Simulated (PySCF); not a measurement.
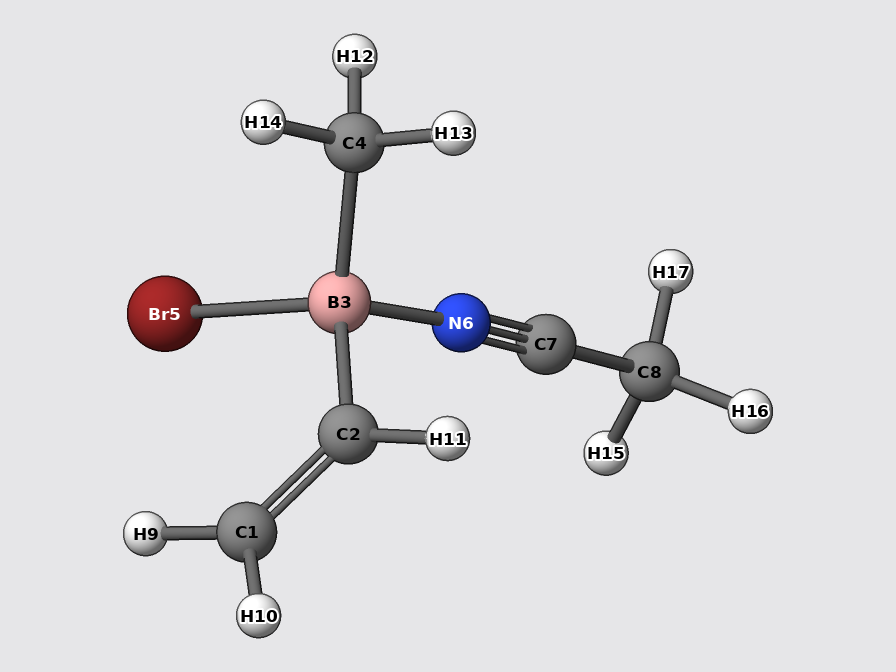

The questions are on IAO charges. The geometry was computed by an optimisation with GFN2-xTB. No frequency run is at hand to confirm it as a minimum. Method: PBE0/pcSseg-1, gas phase (PySCF 2.14.0).

**Which atom carries the highest charge (most positive or least negative)?**

C7 (0.26 e).

**And the lowest?**

C4 (−0.55 e).

Give the IAO charges atom by atom.

| atom | value (e) |
| --- | --- |
| C1 | −0.30 |
| C2 | −0.25 |
| B3 | 0.04 |
| C4 | −0.55 |
| Br5 | −0.22 |
| N6 | 0.02 |
| C7 | 0.26 |
| C8 | −0.46 |
| H9 | 0.15 |
| H10 | 0.14 |
| H11 | 0.13 |
| H12 | 0.13 |
| H13 | 0.13 |
| H14 | 0.15 |
| H15 | 0.21 |
| H16 | 0.21 |
| H17 | 0.21 |

The geometry is semi-empirical. Around B, Br such bond lengths and angles can be off by a tenth of an ångström or more and by several degrees, and values that hang on the shape move with them.

Cost: the PBE0/pcSseg-1 NMR shielding run behind this (17 atoms in its input) needed 52 s on one thread of Arm Neoverse V1, with a peak memory of 1 GiB. The host was shared, so the time is rough.
